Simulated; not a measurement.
# NiO2 (CdI2 type): response to moved atoms and strain

Aim: move atoms of NiO2 (CdI2 type) or strain its cell, and read the forces, the stress and the rise in energy. This structure was made by substitution into a known type, so it needn't be the compound's stable form.

Method: DFT PBE, scalar-relativistic, plane waves, PAW.

4 further runs of the same task are left out: 1 for a known fault of the program, 3 that didn't finish. Runs told in other sessions of the task aren't counted.

## Step 1: The system as given

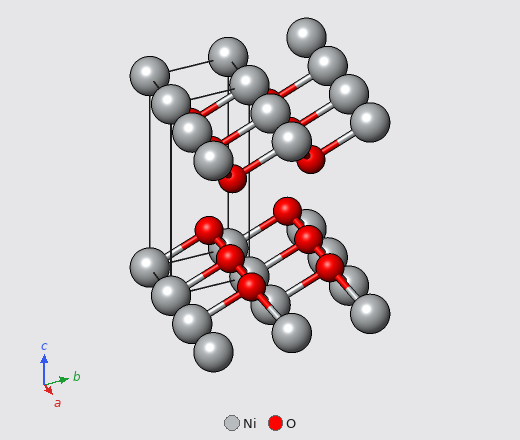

Start, viewed slightly off an axis; nickel light grey, oxygen red. 3×2×1 cells are drawn. Atoms on the faces are drawn again on the opposite ones.

As a file:

```
CELL_PARAMETERS angstrom
2.82123 0.00000 0.00000
-1.41061 2.44326 0.00000
0.00000 0.00000 5.35451
ATOMIC_POSITIONS crystal
Ni 0.00000 0.00000 0.00000
O 0.33333 0.66667 0.17592
O 0.66667 0.33333 0.82408
```

An earlier run at PBE left this cell at 12.303 Å³/atom and 0.00 GPa (14×14×6 mesh).

The changes: atom 1 (Ni) moved 0.02 Å along x; atom 1 (Ni) moved 0.2 Å along y; strain e3 = +0.03, atoms carried along; strain e3 = +0.02, atoms carried along.

## Step 2: Atom 1 (Ni) moved 0.02 Å along x

File input.yaml:

```yaml
crystal:
  lattice:
    - [2.8212297808, 0.0, 0.0]
    - [-1.4106148904, 2.44325666, 0.0]
    - [0.0, 0.0, 5.3545096257]
  atoms:
    - { symbol: Ni, position: [0.0070891071, 0.0, 0.0], spin: 0.05 }
    - { symbol: O, position: [0.3333333333, 0.6666666667, 0.1759224506] }
    - { symbol: O, position: [0.6666666667, 0.3333333333, 0.8240775494] }
basis:
  ecutwfc: 420
  ecutrho_ratio: 4
kpoints:
  mp_grid: { grid: [14, 14, 6] }
hamiltonian:
  xc: pbe
scf:
  occupations: { method: gaussian, width: 0.05 }
  lower_state_search: "off"
output:
  forces: true
  stress: true
  eigenvalues: true
  populations: true
  write_density: true
  write_potential: true
  elf: true
  volumetric_format: npy
magnetization:
  spin_polarized: true
checkpoint:
  read: start.run
  write: ck
  compress: false
  write_wavefunctions: false
  write_every: 100000
```

start.run holds the converged state of the cell before the atoms were moved.

Run with:

```
$ dft run input.yaml --threads 2 --pin off --max-ram 2662MiB --backend cpu --events-out ev --progress --plain --runs-dir out
```

Standard output, cut to the lines that bear on the results:

```text
Warning: checkpoint.read: the run can stay near the saved state's solution: 1 site(s) moved relative to the saved geometry (max |Δs| = 7.089e-3 fractional); the SCF starts from the saved state under `checkpoint.density_extrapolation: transplant`, in force with no word given. A run without [...]
Warning: RAYON_NUM_THREADS=2 ignored (pool sized by the plan → 2); use --threads N
[...]
Pseudopotentials: kind: paw
Pseudopotential: Ni, paw, valence charge 18, recommended cutoff 420 eV (normal), Ni.paw
Pseudopotential: O, paw, valence charge 6, recommended cutoff 420 eV (normal), O.paw
Functional definition: PBE
[...]
Crystal: 3 atoms, lattice volume = 36.909 Å³
Basis set: ecut = 420 eV, 725 PW (Γ), exchange–correlation on 40×40×72 points (8 copies of the dense FFT grid, shifted against one another)
Bands: 20, of which v1, the nominal top of the filled ones, is band 15 counted from 1 (14 counted from 0)
Symmetry: 2 space group operations
Space group: C2 (ITA 5), of the structure as read, at distance tolerance 3.3e-5 Å
Magnetic group: BNS 5.13 (UNI 20), of the structure as read, at distance tolerance 3.3e-5 Å
k-points: 324 of 1176 (time reversal used)
[...]
Starting moments: Σ|m| = 0.05 μB on 1 of 3 sites; this step starts from the density that it was given
[...]
SCF iter   1: F=—  HF=-6971.757381 eV  |F-HF|=—  |Δ(HF+E_count)|=         —  Δρ=4.74e-3 (↑4.72e-3 ↓4.74e-3)  dr2=3.94e-3  dr2_m=1.66e-5  M=0.000 μB ∫|m|=0.000 μB  β_m=0.30  ethr=1.31e-5  ⟨swp⟩=2.1  Hψ=81973  notcnv=0
[...]
SCF iter   8: F=-6971.761095 eV  HF=-6971.761095 eV  |F-HF|=1.09e-11  |Δ(HF+E_count)|=   2.56e-9  Δρ=8.67e-7 (↑8.67e-7 ↓8.56e-7)  dr2=3.12e-10  dr2_m=6.27e-12  M=0.000 μB ∫|m|=0.000 μB  ethr=3.58e-11  ⟨swp⟩=6.0  Hψ=77991  notcnv=0
WARN: the starting moments were not kept: the SCF closed with an absolute magnetisation of 2.0e-6 μB, where they sum to 0.05 μB in size (1 site). That is at most 0.1 of that sum. Measured as dr2_m measures the in/out step, that magnetisation stands 1.8e-12 eV from none, at or under the [...]
SCF converged after 8 iterations
Magnetization: 0.0000 μB (15.0000 up, 15.0000 down)
Absolute magnetization: 0.0000 μB (∫|ρ↑−ρ↓|, with the PAW one-centre terms)
Spin contamination: 0.0000 ħ² per cell (⟨S²⟩ above its minimum at these occupations)
Per-site moments (μB) at R_I (Å): [(-3.5908000136382766e-7, 0.7699963384818319), (1.9121121708860825e-7, 0.7699963384818319), (1.912112170463145e-7, 0.769996338481832)]
Free energy (F): -6971.761095 eV
[...]
E sigma→0 (E₀):  -6971.761095 eV
Fermi energy:    5.461227 eV
[...]
--- Forces (eV/Å), atoms counted from 1 ---
  atom   1  Ni    -0.45945500     0.00000000     0.00000000
  atom   2  O      0.22969083    -0.00414645     0.00515773
  atom   3  O      0.22969083     0.00414645    -0.00515773
[...]
--- Stress (GPa, compression-positive) ---
        0.078681       0.000000       0.000000
        0.000000       0.034267      -0.033932
        0.000000      -0.033932       0.076482
  P = ⅓ Tr σ = 0.0631 GPa (0.631 kbar)
--- Band table (eV; the first three rows and the last of 648) ---
  k-point 0 ↑: bands = ["-99.1895", "-59.6257", "-59.6251", "-59.3376", "-14.4663", "-12.1649", "-0.4322", "-0.4171", "-0.4164", "2.8931", "2.8936", "3.8878", "3.9248", "3.9265", "4.6769", "7.2073", "7.2083", "12.1213", "15.8572", "17.4466"]
[...]
--- Löwdin populations: 3 sites ---
  site symbol       q [e]    m [muB]
     0     Ni     16.7331    -0.0000
     1      O      6.5752     0.0000
     2      O      6.5752     0.0000
  spilling = 0.003887 (of n_electrons = 30.000000)
```

It took 28 s on 2 threads of Arm Neoverse V2, shared host; peak memory 0.67 GiB.

In short: volume 12.303 Å³/atom, pressure 0.06 GPa, gap on the mesh 1.13 eV, no moment left.

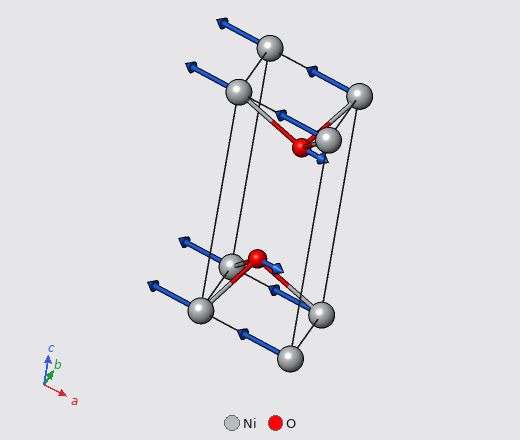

Forces on the atoms; the longest arrow is 0.46 eV/Å.

Axes a, b and c in the maps are those of this run's conventional cell (a, b, c = 4.887, 2.821, 5.355 Å).

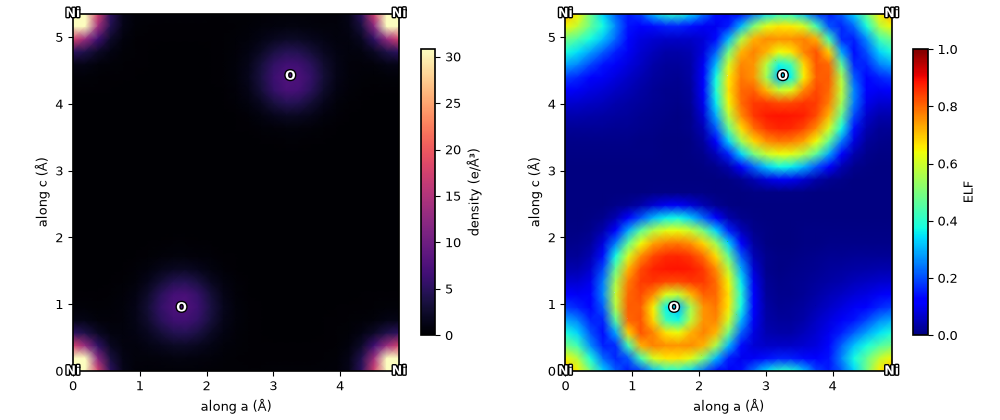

Density (left) and ELF (right) in a lattice plane of the grid's cell (edges 4.89 and 5.35 Å, at 0.000 of the third edge), which holds Ni and O. Only atoms in the plane are labelled; the density scale stops at 30.80 e/Å³. Both are smooth fields of the valence electrons: close to the nuclei they are not physical.

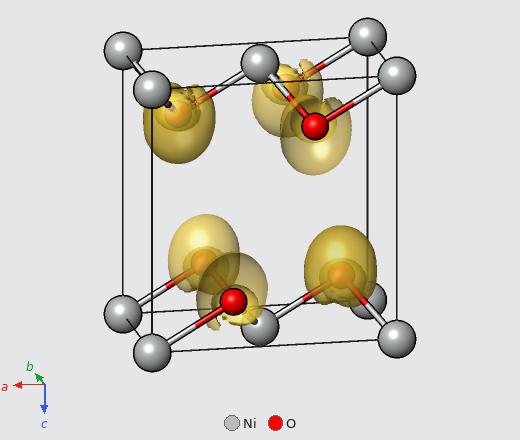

Surface of ELF = 0.77, drawn in one cell.

The highest ELF values outside the cores: 0.89 beside O, off the lines to its neighbours, 0.6 Å from O; 0.83 on the O–Ni line, 0.6 Å from O.

## Step 3: Atom 1 (Ni) moved 0.2 Å along y

input.yaml: that of step 2 with these lines changed.

```diff
@@ -6,3 +6,3 @@
   atoms:
-    - { symbol: Ni, position: [0.0070891071, 0.0, 0.0], spin: 0.05 }
+    - { symbol: Ni, position: [0.0409289788, 0.0818579576, 0.0], spin: 0.05 }
     - { symbol: O, position: [0.3333333333, 0.6666666667, 0.1759224506] }
@@ -24,6 +24,2 @@
   populations: true
-  write_density: true
-  write_potential: true
-  elf: true
-  volumetric_format: npy
 magnetization:
```

start.run holds the converged state of the cell before the atoms were moved.

Run with:

```
$ dft run input.yaml --threads 2 --pin off --max-ram 2662MiB --backend cpu --events-out ev --progress --plain --runs-dir out
```

Standard output, cut to the lines that bear on the results:

```text
Warning: checkpoint.read: the run can stay near the saved state's solution: 1 site(s) moved relative to the saved geometry (max |Δs| = 8.186e-2 fractional); the SCF starts from the saved state under `checkpoint.density_extrapolation: transplant`, in force with no word given. A run without [...]
Warning: RAYON_NUM_THREADS=2 ignored (pool sized by the plan → 2); use --threads N
[...]
[... 4 set-up lines as earlier in the session ...]
[...]
Crystal: 3 atoms, lattice volume = 36.909 Å³
Basis set: ecut = 420 eV, 725 PW (Γ), exchange–correlation on 40×40×72 points (8 copies of the dense FFT grid, shifted against one another)
Bands: 20, of which v1, the nominal top of the filled ones, is band 15 counted from 1 (14 counted from 0)
[... 1 set-up line as earlier in the session ...]
Space group: Cm (ITA 8), of the structure as read, at distance tolerance 3.3e-5 Å
Magnetic group: BNS 8.32 (UNI 39), of the structure as read, at distance tolerance 3.3e-5 Å
k-points: 324 of 1176 (time reversal used)
[...]
WARN: the starting moments were not kept: the SCF closed with an absolute magnetisation of 5.0e-6 μB, where they sum to 0.05 μB in size (1 site). That is at most 0.1 of that sum. Measured as dr2_m measures the in/out step, that magnetisation stands 2.3e-11 eV from none, at or under the [...]
Absolute magnetization: 0.0000 μB (∫|ρ↑−ρ↓|, with the PAW one-centre terms)
Spin contamination: 0.0000 ħ² per cell (⟨S²⟩ above its minimum at these occupations)
Per-site moments (μB) at R_I (Å): [(-2.128136487618039e-6, 0.7059538054703625), (3.7180275986219e-7, 0.7059538054703625), (1.873619070237687e-6, 0.744178850089997)]
Free energy (F): -6971.302954 eV
[...]
E sigma→0 (E₀):  -6971.302954 eV
Fermi energy:    5.550977 eV
[...]
--- Forces (eV/Å), atoms counted from 1 ---
  atom   1  Ni     0.00000000    -4.66336346    -0.26410023
  atom   2  O      0.00000000     2.77918674     0.70761701
  atom   3  O      0.00000000     1.88417245    -0.44351913
[...]
--- Stress (GPa, compression-positive) ---
        4.377675       0.000000       0.000000
        0.000000       8.941977       3.661498
        0.000000       3.661499       4.714722
  P = ⅓ Tr σ = 6.0115 GPa (60.115 kbar)
--- Band table (eV; the first three rows and the last of 648) ---
  k-point 0 ↑: bands = ["-99.2037", "-59.6505", "-59.6238", "-59.3792", "-14.4753", "-12.2584", "-0.5537", "-0.4298", "-0.3924", "2.1807", "2.2490", "3.8771", "4.3944", "4.6408", "5.0158", "7.1400", "7.2490", "12.0574", "15.9574", "17.2425"]
[...]
--- Löwdin populations: 3 sites ---
  site symbol       q [e]    m [muB]
     0     Ni     16.7306    -0.0000
     1      O      6.5706     0.0000
     2      O      6.5783     0.0000
  spilling = 0.004016 (of n_electrons = 30.000000)
```

It took 33 s on 2 threads of Arm Neoverse V2, shared host; peak memory 0.67 GiB.

Read off: volume 12.303 Å³/atom, pressure 6.01 GPa, mesh gap 0.94 eV, no moment left.

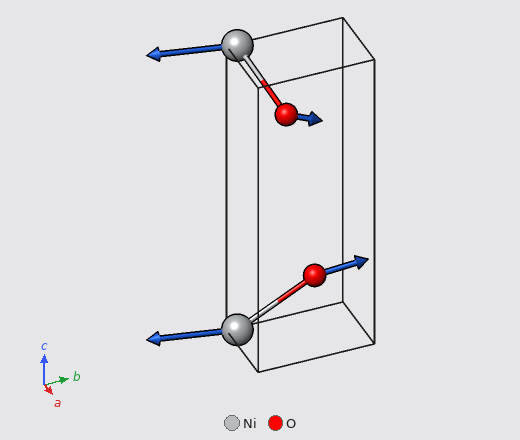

Forces on the atoms; the longest arrow is 4.67 eV/Å.

## Step 4: Strain e3 = +0.03, atoms carried along

File input.yaml:

```yaml
crystal:
  lattice:
    - [2.8212297808, 0.0, 0.0]
    - [-1.4106148904, 2.44325666, 0.0]
    - [0.0, 0.0, 5.5151449145]
  atoms:
    - { symbol: Ni, position: [0.0, 0.0, 0.0], spin: 0.05 }
    - { symbol: O, position: [0.3333333333, 0.6666666667, 0.1759224506] }
    - { symbol: O, position: [0.6666666667, 0.3333333333, 0.8240775494] }
basis:
  ecutwfc: 420
  ecutrho_ratio: 4
kpoints:
  mp_grid: { grid: [14, 14, 6] }
hamiltonian:
  xc: pbe
scf:
  occupations: { method: gaussian, width: 0.05 }
output:
  forces: true
  stress: true
  eigenvalues: true
  populations: true
magnetization:
  spin_polarized: true
```

Run with:

```
$ dft run input.yaml --threads 2 --pin off --max-ram 2662MiB --backend cpu --events-out ev --progress --plain --runs-dir out
```

Standard output, cut to the lines that bear on the results:

```text
Warning: RAYON_NUM_THREADS=2 ignored (pool sized by the plan → 2); use --threads N
[...]
[... 4 set-up lines as earlier in the session ...]
[...]
Crystal: 3 atoms, lattice volume = 38.016 Å³
Basis set: ecut = 420 eV, 763 PW (Γ), exchange–correlation on 40×40×80 points (8 copies of the dense FFT grid, shifted against one another)
Bands: 20, of which v1, the nominal top of the filled ones, is band 15 counted from 1 (14 counted from 0)
Symmetry: 12 space group operations
Space group: P-3m1 (ITA 164), of the structure as read, at distance tolerance 3.4e-5 Å
Magnetic group: BNS 164.85 (UNI 1315), of the structure as read, at distance tolerance 3.4e-5 Å
k-points: 128 of 1176
[...]
Starting moments: Σ|m| = 0.05 μB on 1 of 3 sites
[...]
WARN: the starting moments were not kept: the SCF closed with an absolute magnetisation of 3.0e-6 μB, where they sum to 0.05 μB in size (1 site). That is at most 0.1 of that sum. Measured as dr2_m measures the in/out step, that magnetisation stands 7.7e-12 eV from none, at or under the [...]
Per-site moments (μB) at R_I (Å): [(1.336240353726139e-6, 0.7820627846420463), (-7.163275116577732e-7, 0.7820627846420463), (-7.16327511684571e-7, 0.7820627846420463)]
Free energy (F): -6971.751554 eV
[...]
E sigma→0 (E₀):  -6971.751554 eV
Fermi energy:    5.023076 eV
[...]
--- Forces (eV/Å), atoms counted from 1 ---
  atom   1  Ni     0.00000000     0.00000000     0.00000000
  atom   2  O     -0.00000000    -0.00000000    -0.49478224
  atom   3  O      0.00000000     0.00000000     0.49478224
[...]
--- Stress (GPa, compression-positive) ---
       -2.543390      -0.000000      -0.000000
       -0.000000      -2.543390       0.000000
       -0.000000       0.000000      -4.073931
  P = ⅓ Tr σ = -3.0536 GPa (-30.536 kbar)
--- Band table (eV; the first three rows and the last of 256) ---
  k-point 0 ↑: bands = ["-99.5532", "-59.9718", "-59.9718", "-59.7325", "-14.6900", "-12.5753", "-0.7706", "-0.6008", "-0.6008", "2.5435", "2.5435", "3.4617", "3.5744", "3.5744", "4.2061", "6.7187", "6.7187", "11.6155", "15.3721", "16.6081"]
[...]
--- Löwdin populations: 3 sites ---
  site symbol       q [e]    m [muB]
     0     Ni     16.7377     0.0000
     1      O      6.5723    -0.0000
     2      O      6.5723    -0.0000
  spilling = 0.003924 (of n_electrons = 30.000000)
```

Run time: 7.3 s. Hardware: 2 threads of Arm Neoverse V2, shared host; peak memory 0.43 GiB.

In short: volume 12.672 Å³/atom, pressure -3.05 GPa, gap on the mesh 1.17 eV, no moment left.

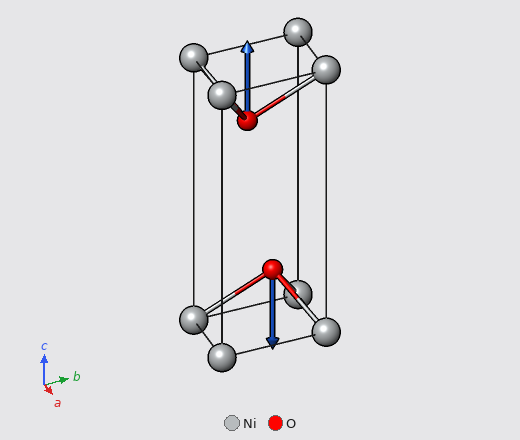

Forces on the atoms; the longest arrow is 0.49 eV/Å.

## Step 5: Strain e3 = +0.02, atoms carried along

input.yaml: that of step 4 with these lines changed.

```diff
@@ -4,3 +4,3 @@
     - [-1.4106148904, 2.44325666, 0.0]
-    - [0.0, 0.0, 5.5151449145]
+    - [0.0, 0.0, 5.4615998182]
   atoms:
```

Run with:

```
$ dft run input.yaml --threads 2 --pin off --max-ram 2662MiB --backend cpu --events-out ev --progress --plain --runs-dir out
```

Standard output, cut to the lines that bear on the results:

```text
Warning: RAYON_NUM_THREADS=2 ignored (pool sized by the plan → 2); use --threads N
[...]
[... 4 set-up lines as earlier in the session ...]
[...]
Crystal: 3 atoms, lattice volume = 37.647 Å³
Basis set: ecut = 420 eV, 727 PW (Γ), exchange–correlation on 40×40×80 points (8 copies of the dense FFT grid, shifted against one another)
Bands: 20, of which v1, the nominal top of the filled ones, is band 15 counted from 1 (14 counted from 0)
[... 2 set-up lines as earlier in the session ...]
Magnetic group: BNS 164.85 (UNI 1315), of the structure as read, at distance tolerance 3.4e-5 Å
k-points: 128 of 1176
[...]
Starting moments: Σ|m| = 0.05 μB on 1 of 3 sites
[...]
WARN: the starting moments were not kept: the SCF closed with an absolute magnetisation of 6.3e-6 μB, where they sum to 0.05 μB in size (1 site). That is at most 0.1 of that sum. Measured as dr2_m measures the in/out step, that magnetisation stands 3.2e-11 eV from none, at or under the [...]
Per-site moments (μB) at R_I (Å): [(2.7281537883803047e-6, 0.7800814283318657), (-1.474656018583811e-6, 0.7800814283318657), (-1.4746560185890946e-6, 0.7800814283318657)]
Free energy (F): -6971.759377 eV
[...]
E sigma→0 (E₀):  -6971.759377 eV
Fermi energy:    5.166106 eV
[...]
--- Forces (eV/Å), atoms counted from 1 ---
  atom   1  Ni     0.00000000     0.00000000     0.00000000
  atom   2  O     -0.00000000    -0.00000000    -0.33296858
  atom   3  O      0.00000000     0.00000000     0.33296858
[...]
--- Stress (GPa, compression-positive) ---
       -1.749099      -0.000000      -0.000000
       -0.000000      -1.749099       0.000000
       -0.000000       0.000000      -2.732065
  P = ⅓ Tr σ = -2.0768 GPa (-20.768 kbar)
--- Band table (eV; the first three rows and the last of 256) ---
  k-point 0 ↑: bands = ["-99.4345", "-59.8588", "-59.8588", "-59.6034", "-14.6171", "-12.4414", "-0.6594", "-0.5412", "-0.5412", "2.6615", "2.6615", "3.6027", "3.6854", "3.6854", "4.3600", "6.8795", "6.8795", "11.7819", "15.5313", "16.8824"]
[...]
--- Löwdin populations: 3 sites ---
  site symbol       q [e]    m [muB]
     0     Ni     16.7361     0.0000
     1      O      6.5733    -0.0000
     2      O      6.5733    -0.0000
  spilling = 0.003911 (of n_electrons = 30.000000)
```

It took 7 s on 2 threads of Arm Neoverse V2, shared host; peak memory 0.43 GiB.

In short: volume 12.549 Å³/atom, pressure -2.08 GPa, mesh gap 1.16 eV, no moment left.

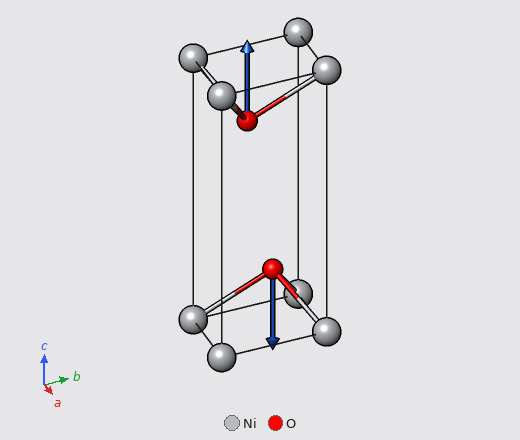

Forces on the atoms; the longest arrow is 0.33 eV/Å.

## Step 6: Results

| change | change of free energy (meV/atom) | largest force (eV/Å) | largest change of stress (GPa) |
| --- | --- | --- | --- |
| atom 1 (Ni) moved 0.02 Å along x | 1.53 | 0.459 | 0.09 |
| atom 1 (Ni) moved 0.2 Å along y | 154.25 | 4.671 | 8.95 |
| strain e3 = +0.03, atoms carried along | 4.71 | 0.495 | 4.11 |
| strain e3 = +0.02, atoms carried along | 2.10 | 0.333 | 2.76 |

Moving atom 1 by 0.02 Å meets a restoring force of 0.459 eV/Å along the move, a force constant of about 23.0 eV/Å². Moving atom 1 by 0.20 Å meets a restoring force of 4.663 eV/Å along the move, a force constant of about 23.3 eV/Å². The strain e3 = +0.03 changes that stress component by -4.11 GPa (compression positive), a ratio of 137 GPa; that is a secant over a finite strain with the atoms carried along, not the elastic constant. The strain e3 = +0.02 changes that stress component by -2.76 GPa (compression positive), a ratio of 138 GPa; that is a secant over a finite strain with the atoms carried along, not the elastic constant. No change lowers the energy by more than 0.5 meV/atom; other distortions weren't tried. A run loses the moments it was seeded with; other starts can end magnetic. No dispersion term is included, so distances between weakly bound layers or units are the least certain numbers.
